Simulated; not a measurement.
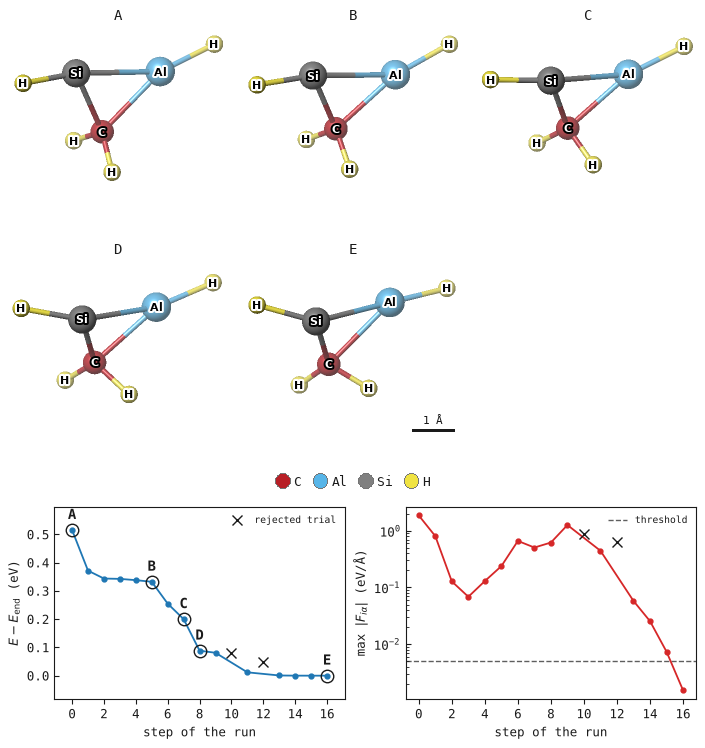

Frames of a relaxation of CH$_{4}$AlSi (charge +1), marked on the history of the run. The picture is a ball-and-stick view, seen at a tilt.

All numbers below come from RKS PBE0-D4/def2-TZVP. (force threshold 0.005 eV/Å; at most 200 steps)

Question: What happens along the run?

Answer: The largest move after the best rigid fit is that of an H atom, 0.80 Å. Largest moves by element: H 0.80 Å, Si 0.41 Å, Al 0.24 Å, C 0.21 Å. Some distances before and after: C–Si 1.995 → 1.789 Å, Al–Si 2.453 → 2.312 Å, Al–C 2.003 → 2.082 Å, C–H 1.094 → 1.117 Å. Bond angles that change, for instance: Al–C–H 120.9° → 76.4°, Al–Si–H 170.5° → 141.0°, Al–C–H 121.6° → 141.2°. After 14 accepted moves (16 points after the start) the energy has fallen by 0.515 eV. The largest force component goes from 1.9 to 0.0015 eV/Å. The line search rejected the trial steps at points 10, 12 of the run, counted from 0. From step 0 to 5: an H atom moves most (0.10 Å), energy −0.183 eV. From step 5 to 7: an H atom moves most (0.26 Å), energy −0.132 eV. From step 7 to 8: an H atom moves most (0.20 Å), energy −0.112 eV. From step 8 to 16: an H atom moves most (0.29 Å), energy −0.088 eV.

Run time: the PBE0-D4/def2-TZVP relaxation behind this (7 atoms in its input) needed 27 s on 2 threads of Intel Xeon at 2.3 GHz. Command: `dft run in.yaml --threads 2 --pin off --events-out ev --progress --plain --max-ram 4352MiB`. The host was shared, and the program was a development build.
